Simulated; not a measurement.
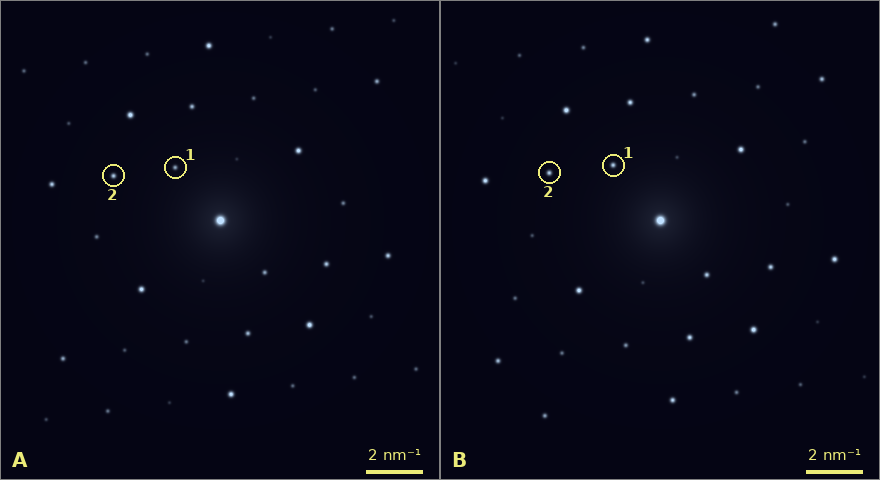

Kinematic electron diffraction patterns (300 kV, B = 0.5 Å², same scale) along [001] of the run's own cell, for the start and the end of one relaxation of Cu2F3 with DFT, PAW plane waves, r2scan. k mesh 5×5×5. The start is a generated model structure, and the relaxation ends in the nearest stationary point of its symmetry, not necessarily the ground state. Spot 1 is -1 0 0 and spot 2 is -2 -1 0 in both.

Start structure:

```
CELL_PARAMETERS angstrom
3.42625 2.58919 2.84898
3.42625 -2.58919 2.84898
4.10185 2.58919 -2.84898
ATOMIC_POSITIONS crystal
F 0.49000 0.56200 0.76200
F 0.20000 0.24800 0.73800
F 0.51000 0.43800 0.23800
F 0.80000 0.75200 0.26200
Cu 0.30730 0.33590 0.04660
Cu 0.71070 0.14610 0.45340
Cu 0.69270 0.66410 0.95340
Cu 0.28930 0.85390 0.54660
F 0.18300 0.06700 0.25000
F 0.81700 0.93300 0.75000
```

> Which pattern belongs to the start structure, and which to the relaxed one?

B is the start: its cell gives d(1) = 3.832 Å, d(2) = 2.298 Å and an angle of 26.5°. A is the relaxed structure, with d(1) = 4.006 Å (+4.5 %), d(2) = 2.400 Å (+4.4 %) and 27.0°.

> Name reflections whose intensity changes strongly on relaxation.

2 3 0 fades out of sight; 0 2 0 goes from 11 to 4.6 % of the strongest spot; 1 0 0 goes from 36 to 17 % of the strongest spot; 1 -1 0 goes from 53 to 25 % of the strongest spot.

> Summarise the relaxation behind the change.

The volume changed by +5.8 % to 11.75 Å³ an atom; with the mean shift removed, the atoms moved by up to 0.36 Å relative to the cell; the space group stayed C2/c (No. 15); the free energy fell by 21 meV an atom. Relaxed cell: a = 5.306 Å, b = 5.306 Å, c = 5.553 Å, α = 95.52°, β = 65.69°, γ = 62.07°.

Run time: the run behind this (10 atoms in its input) needed 9.6 min of wall time on 2 threads of Arm Neoverse V1, with a peak memory of 0.93 GiB. Launch command: `dft run input.yaml --threads 2 --pin off --max-ram 2560MiB --backend cpu --events-out ev --progress --plain --runs-dir out`. The host was shared, so the time is rough. The program was a development build.
